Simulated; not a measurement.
## CH$_{4}$Cl$_{2}$Si: nudged elastic band

System: CH$_{4}$Cl$_{2}$Si.
Method: RKS PBE/6-31G*.

It belongs to a series of runs on one base structure; here: band between the two ends. Figures and captions count atoms from 1; the log counts them from 0 in places.

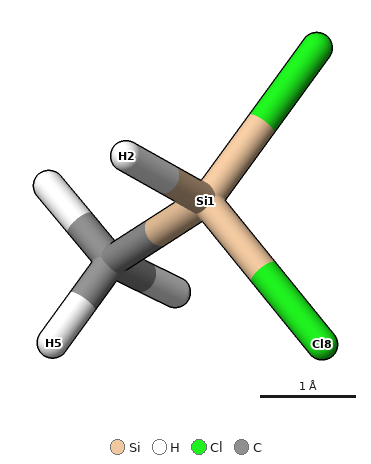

Figure 1. The structure as given in the input (stick view, seen at a tilt; atoms are numbered from 1 in the order of the input).

## Input file
```yaml
crystal:
  periodic: [false, false, false]
  atoms:
    - { symbol: Si, position_ang: [0.076576, 0.016635, 0.214881] }
    - { symbol: H, position_ang: [-0.232355, -0.173632, 1.662323] }
    - { symbol: Cl, position_ang: [2.139444, 0.221245, 0.054618] }
    - { symbol: C, position_ang: [-0.765397, 1.501648, -0.549667] }
    - { symbol: H, position_ang: [-1.861202, 1.39979, -0.473068] }
    - { symbol: H, position_ang: [-0.459176, 2.423393, -0.026529] }
    - { symbol: H, position_ang: [-0.496497, 1.598001, -1.614169] }
    - { symbol: Cl, position_ang: [-0.524493, -1.713879, -0.768487] }
basis:
  gaussian: { orbitals: "6-31G*" }
hamiltonian:
  xc: pbe
neb:
  order_check: false
  images: 5
  f_tol: 0.05
  max_iterations: 60
  final_atoms:
    - { symbol: Si, position_ang: [-0.194484, 0.06188285, -0.13457709] }
    - { symbol: H, position_ang: [1.70212146, -0.24286033, 1.22662771] }
    - { symbol: Cl, position_ang: [2.79061613, -0.31931732, 1.99600406] }
    - { symbol: C, position_ang: [-1.14286905, 1.584402, -0.769393] }
    - { symbol: H, position_ang: [-2.22781215, 1.49943196, -0.57499281] }
    - { symbol: H, position_ang: [-0.76325133, 2.50900925, -0.30221741] }
    - { symbol: H, position_ang: [-1.02061462, 1.67133191, -1.86664829] }
    - { symbol: Cl, position_ang: [-1.26680643, -1.49067932, -1.07490117] }
  initial_path:
    images:
      - { positions_ang: [[0.076576, 0.016635, 0.214881], [-0.232355, -0.173632, 1.662323], [2.139444, 0.221245, 0.054618], [-0.765397, 1.501648, -0.549667], [-1.861202, 1.39979, -0.473068], [-0.459176, 2.423393, -0.026529], [-0.496497, 1.598001, -1.614169], [-0.524493, -1.713879, -0.768487]] }
      - { positions_ang: [[0.05102671, 0.01146061, 0.14457556], [0.0649073, -0.11263038, 1.61729633], [2.18077747, 0.14917134, 0.22201428], [-0.80370926, 1.50887513, -0.5759225], [-1.88491341, 1.35584978, -0.60656956], [-0.59406154, 2.38630517, 0.03311011], [-0.45376883, 1.69713363, -1.58954096], [-0.68335843, -1.72296428, -0.74506126]] }
      - { positions_ang: [[0.02547742, 0.00628622, 0.07427012], [0.36216959, -0.05162876, 1.57226966], [2.22211094, 0.07709768, 0.38941056], [-0.84202153, 1.51610225, -0.60217799], [-1.90862482, 1.31190956, -0.74007112], [-0.72894709, 2.34921735, 0.09274921], [-0.41104066, 1.79626626, -1.56491293], [-0.84222386, -1.73204957, -0.72163551]] }
      - { positions_ang: [[-7.188e-05, 0.00111184, 0.00396468], [0.65943189, 0.00937286, 1.52724299], [2.26344441, 0.00502402, 0.55680684], [-0.88033379, 1.52332938, -0.62843349], [-1.93233622, 1.26796934, -0.87357268], [-0.86383263, 2.31212952, 0.15238832], [-0.36831248, 1.8953989, -1.54028489], [-1.00108929, -1.74113485, -0.69820977]] }
      - { positions_ang: [[-0.06487592, 0.02136884, -0.04221591], [1.00699508, -0.07470487, 1.42703789], [2.43916832, -0.10308976, 1.03653925], [-0.96784555, 1.54368692, -0.67541999], [-2.0308282, 1.34512355, -0.77404605], [-0.83030553, 2.3777561, 0.00085308], [-0.58574653, 1.8207099, -1.64907269], [-1.08966167, -1.65764967, -0.82377357]] }
      - { positions_ang: [[-0.12967996, 0.04162584, -0.0883965], [1.35455827, -0.1587826, 1.3268328], [2.61489222, -0.21120354, 1.51627165], [-1.0553573, 1.56404446, -0.7224065], [-2.12932018, 1.42227775, -0.67451943], [-0.79677843, 2.44338267, -0.15068217], [-0.80318058, 1.74602091, -1.75786049], [-1.17823405, -1.57416449, -0.94933737]] }
      - { positions_ang: [[-0.194484, 0.06188285, -0.13457709], [1.70212146, -0.24286033, 1.22662771], [2.79061613, -0.31931732, 1.99600406], [-1.14286905, 1.584402, -0.769393], [-2.22781215, 1.49943196, -0.57499281], [-0.76325133, 2.50900925, -0.30221741], [-1.02061462, 1.67133191, -1.86664829], [-1.26680643, -1.49067932, -1.07490117]] }
```

Machine: 1 thread of Arm Neoverse V1, 24 GiB of memory available, shared host.

Run as:
```bash
dft run input.yaml --threads 1 --pin off --max-ram 2048MiB --backend cpu --events-out ev --progress --plain --runs-dir out
```

## The program's output
```
Engine: dft, aarch64-unknown-linux-gnu
Functional definition: PBE
  parameter kappa = 0.804
  parameter beta = 0.06672455060314922
  exchange = pbe_x(kappa = kappa, mu = beta*pi^2/3)
  correlation = pbe_c(beta = beta)
1003 factors; their error is unknown
mean field evaluation 1: about -34005.3911 eV, gradient 4.8e1 eV
mean field evaluation 2: about -33998.8438 eV, gradient 6.5e1 eV
mean field evaluation 4: about -34010.8538 eV, gradient 2.9e0 eV
mean field evaluation 8: about -34010.8806 eV, gradient 2.6e-2 eV
mean field evaluation 16: about -34010.8168 eV, gradient 4.3e-5 eV
mean field -34010.81676853 eV, -1249.8744628838 hartree, gradient 4.3e-5 eV, S^2 0.000000; 0 other end points of the search recorded, 0 dependent functions left out
the calculation of the forces begins
reference -34010.81679774 eV, -1249.8744639573 hartree; 29, 29 occupied and 51, 51 virtual orbitals, 1003 factors
1003 factors; their error is unknown
mean field evaluation 32: about -34008.0862 eV, gradient 1.3e-5 eV
mean field -34008.08615527 eV, -1249.7741146975 hartree, gradient 1.3e-5 eV, S^2 0.000000; 0 other end points of the search recorded, 0 dependent functions left out
[... from here on the field's lines of each further geometry are left out, up to the last ...]
NEB iter   1: max|band force component| = 3.542e0 eV/Å  barrier→ = 3.8083 eV  barrier← = 1.0777 eV  Δτ_max = 0.1995 Å  (202 SCF iters)
NEB iter   2: max|band force component| = 1.195e0 eV/Å  barrier→ = 3.1951 eV  barrier← = 0.4645 eV  Δτ_max = 0.2000 Å  (159 SCF iters)
NEB iter   3: max|band force component| = 2.559e0 eV/Å  barrier→ = 3.2168 eV  barrier← = 0.4862 eV  Δτ_max = 0.0998 Å  (152 SCF iters)
NEB iter   4: max|band force component| = 2.055e0 eV/Å  barrier→ = 3.2106 eV  barrier← = 0.4800 eV  Δτ_max = 0.0995 Å  (141 SCF iters)
NEB iter   5: max|band force component| = 1.013e0 eV/Å  barrier→ = 3.0933 eV  barrier← = 0.3627 eV  Δτ_max = 0.0972 Å  (142 SCF iters)
NEB iter   6: max|band force component| = 4.130e-1 eV/Å  barrier→ = 3.0214 eV  barrier← = 0.2908 eV  CI = image 3  Δτ_max = 0.1944 Å  (140 SCF iters)
NEB iter   7: max|band force component| = 4.473e-1 eV/Å  barrier→ = 2.9194 eV  barrier← = 0.1887 eV  CI = image 3  Δτ_max = 0.0956 Å  (144 SCF iters)
NEB iter   8: max|band force component| = 3.473e-1 eV/Å  barrier→ = 2.8838 eV  barrier← = 0.1532 eV  CI = image 3  Δτ_max = 0.1383 Å  (141 SCF iters)
NEB iter   9: max|band force component| = 1.607e-1 eV/Å  barrier→ = 2.8547 eV  barrier← = 0.1241 eV  CI = image 3  Δτ_max = 0.0427 Å  (142 SCF iters)
NEB iter  10: max|band force component| = 1.040e-1 eV/Å  barrier→ = 2.8502 eV  barrier← = 0.1196 eV  CI = image 3  Δτ_max = 0.0288 Å  (144 SCF iters)
NEB iter  11: max|band force component| = 5.921e-2 eV/Å  barrier→ = 2.8478 eV  barrier← = 0.1172 eV  CI = image 3  Δτ_max = 0.1188 Å  (144 SCF iters)
NEB iter  12: max|band force component| = 1.475e-1 eV/Å  barrier→ = 2.8478 eV  barrier← = 0.1172 eV  CI = image 3  Δτ_max = 0.0587 Å  (145 SCF iters)
the calculation of the forces begins
reference -34008.07544434 eV, -1249.7737210780 hartree; 29, 29 occupied and 51, 51 virtual orbitals, 1003 factors
1003 factors; their error is unknown
mean field evaluation 640: about -34007.9691 eV, gradient 1.3e-4 eV
mean field -34007.96908778 eV, -1249.7698125464 hartree, gradient 1.2e-5 eV, S^2 0.000000; 1 other end points of the search recorded, 0 dependent functions left out
the calculation of the forces begins
reference -34007.96911777 eV, -1249.7698136485 hartree; 29, 29 occupied and 51, 51 virtual orbitals, 1003 factors
NEB iter  13: max|band force component| = 4.312e-2 eV/Å  barrier→ = 2.8477 eV  barrier← = 0.1171 eV  CI = image 3  Δτ_max = 0.0000 Å  (273 SCF iters)
```

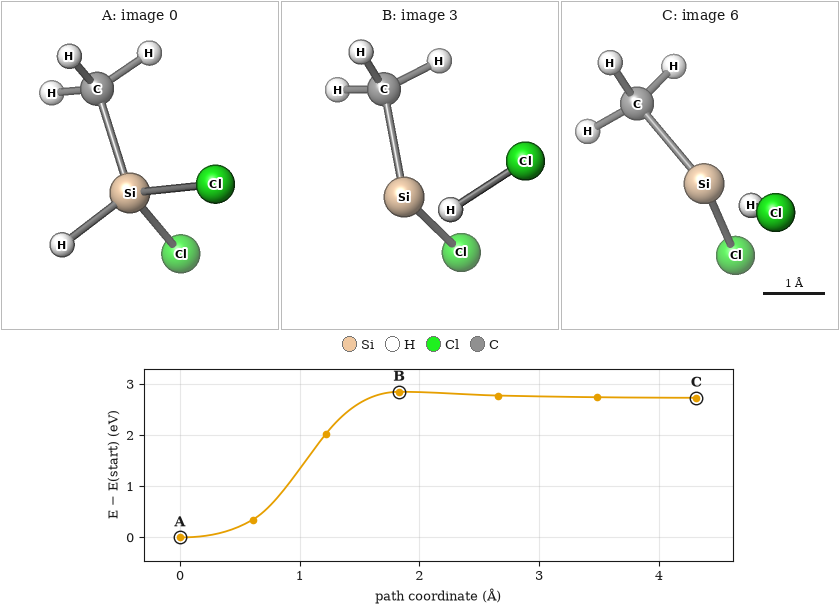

Figure 2. Images of the last band (counted from 0; ball-and-stick, seen at a tilt) above the energy along the path; the line is a cubic interpolation that uses the forces. The highest image is number 3, 2.848 eV above the start and 0.117 eV above the end (the climbing image); the end lies 2.731 eV above the start. The path is 4.31 Å long. The band converged in 13 iterations.

```
Total energy: -34007.96911777 eV, -1249.7698136485 hartree
Atom 0 at    -0.544169    -0.093394     0.402011 Å, force     0.014833    -0.012493     0.002271 eV/Å
Atom 1 at     0.946973    -0.152059     1.289024 Å, force    -0.010751    -0.001779    -0.007424 eV/Å
Atom 2 at     2.267494     0.263539     0.663832 Å, force     0.002622     0.002808     0.002109 eV/Å
Atom 3 at    -0.914736     1.484934    -0.572746 Å, force    -0.018202     0.027753    -0.005428 eV/Å
Atom 4 at    -1.995320     1.532214    -0.802371 Å, force     0.005744    -0.004907     0.001313 eV/Å
Atom 5 at    -0.642076     2.374418     0.019502 Å, force     0.003000    -0.005733    -0.000826 eV/Å
Atom 6 at    -0.365843     1.504678    -1.529718 Å, force     0.004925    -0.007264     0.003708 eV/Å
Atom 7 at    -0.875423    -1.641129    -0.969632 Å, force    -0.002172     0.001614     0.004276 eV/Å
Dipole moment:    -0.565738     0.337584    -0.004870 e Å
this run last wrote the band of iteration 13 to [file]
```

## The last band as extended XYZ (Å, eV, eV/Å)
```
8
Properties=species:S:1:pos:R:3:forces:R:3 image=0 energy=-34010.81677
Si    0.0766    0.0166    0.2149   -0.0011   0.0012  -0.0020
H    -0.2324   -0.1736    1.6623    0.0000  -0.0006  -0.0002
Cl    2.1394    0.2212    0.0546   -0.0005   0.0001   0.0005
C    -0.7654    1.5016   -0.5497    0.0017  -0.0012   0.0015
H    -1.8612    1.3998   -0.4731    0.0006   0.0004   0.0006
H    -0.4592    2.4234   -0.0265   -0.0005   0.0009  -0.0007
H    -0.4965    1.5980   -1.6142   -0.0005  -0.0013   0.0002
Cl   -0.5245   -1.7139   -0.7685    0.0004   0.0006   0.0001
8
Properties=species:S:1:pos:R:3:forces:R:3 image=1 energy=-34010.46723
Si    0.0186    0.0074    0.2478    0.6545   0.1199  -0.1599
H     0.1899   -0.2694    1.6866   -1.0760  -0.1108   0.4071
Cl    2.1184    0.2861    0.1615   -0.1550  -0.0020  -0.7151
C    -0.8258    1.4929   -0.5477    0.1457  -0.0068   0.0646
H    -1.9168    1.4167   -0.7051    0.1323  -0.2102   0.2102
H    -0.6008    2.4243   -0.0069    0.0404   0.0631   0.0148
H    -0.3571    1.5505   -1.5469   -0.0135   0.1282  -0.0131
Cl   -0.7495   -1.6353   -0.7895    0.2716   0.0185   0.1915
8
Properties=species:S:1:pos:R:3:forces:R:3 image=2 energy=-34008.78648
Si   -0.2226   -0.0403    0.3007    1.6066   0.2146  -0.5170
H     0.6079   -0.2375    1.5223   -1.6509  -0.4582   1.0715
Cl    2.1796    0.2928    0.4211   -0.4280   0.1632  -1.1851
C    -0.8874    1.4943   -0.5625    0.1001   0.0635   0.0953
H    -1.9726    1.4933   -0.7712    0.0952  -0.2053   0.1895
H    -0.6234    2.3984    0.0039    0.0442   0.0947   0.0061
H    -0.3608    1.5129   -1.5339    0.0134   0.1012   0.0249
Cl   -0.8438   -1.6408   -0.8806    0.2193   0.0264   0.3149
8
Properties=species:S:1:pos:R:3:forces:R:3 image=3 energy=-34007.96909
Si   -0.5442   -0.0934    0.4020    0.0148  -0.0125   0.0023
H     0.9470   -0.1521    1.2890   -0.0108  -0.0018  -0.0074
Cl    2.2675    0.2635    0.6638    0.0026   0.0028   0.0021
C    -0.9147    1.4849   -0.5727   -0.0182   0.0278  -0.0054
H    -1.9953    1.5322   -0.8024    0.0057  -0.0049   0.0013
H    -0.6421    2.3744    0.0195    0.0030  -0.0057  -0.0008
H    -0.3658    1.5047   -1.5297    0.0049  -0.0073   0.0037
Cl   -0.8754   -1.6411   -0.9696   -0.0022   0.0016   0.0043
8
Properties=species:S:1:pos:R:3:forces:R:3 image=4 energy=-34008.04266
Si   -0.6002   -0.1010    0.3189    0.0027   0.0085  -0.0119
H     1.3198   -0.1560    1.2288    0.0159  -0.0007  -0.0063
Cl    2.6417    0.1439    1.1328    0.0354  -0.0047   0.0330
C    -1.0172    1.4959   -0.6237   -0.0258   0.0036   0.0159
H    -2.0853    1.5336   -0.9067   -0.0005  -0.0039  -0.0064
H    -0.7772    2.3831   -0.0127   -0.0062  -0.0090  -0.0075
H    -0.4327    1.5467   -1.5617    0.0006  -0.0026  -0.0118
Cl   -1.1719   -1.5730   -1.0758   -0.0222   0.0087  -0.0050
8
Properties=species:S:1:pos:R:3:forces:R:3 image=5 energy=-34008.07541
Si   -0.4015   -0.0387    0.0735    0.0252  -0.0406   0.0009
H     1.5899   -0.2195    1.2104   -0.0124   0.0155  -0.0109
Cl    2.8492   -0.0779    1.6419    0.0298  -0.0130   0.0247
C    -1.1077    1.5415   -0.7097    0.0075  -0.0026  -0.0030
H    -2.1946    1.4904   -0.8943   -0.0057   0.0171  -0.0054
H    -0.8752    2.4161   -0.0778   -0.0175   0.0159  -0.0141
H    -0.6149    1.6972   -1.6916   -0.0193  -0.0076   0.0107
Cl   -1.3684   -1.5358   -1.0526   -0.0076   0.0153  -0.0029
8
Properties=species:S:1:pos:R:3:forces:R:3 image=6 energy=-34008.08615
Si   -0.1945    0.0619   -0.1346    0.0065   0.0010   0.0051
H     1.7021   -0.2429    1.2266    0.0034  -0.0004   0.0036
Cl    2.7906   -0.3193    1.9960   -0.0040  -0.0001  -0.0026
C    -1.1429    1.5844   -0.7694   -0.0012  -0.0088   0.0015
H    -2.2278    1.4994   -0.5750   -0.0032   0.0033  -0.0023
H    -0.7633    2.5090   -0.3022    0.0041   0.0014  -0.0015
H    -1.0206    1.6713   -1.8666   -0.0049   0.0045  -0.0016
Cl   -1.2668   -1.4907   -1.0749   -0.0006  -0.0008  -0.0022
```

## Results in brief

| quantity | value |
| --- | --- |
| outcome | converged |
| highest image above the start | 2.848 eV |
| highest image above the end | 0.117 eV |
| wall time | 3.2 min |
| peak memory | 0.12 GiB |

Whether the highest image is a saddle point, and of what order, was not checked.
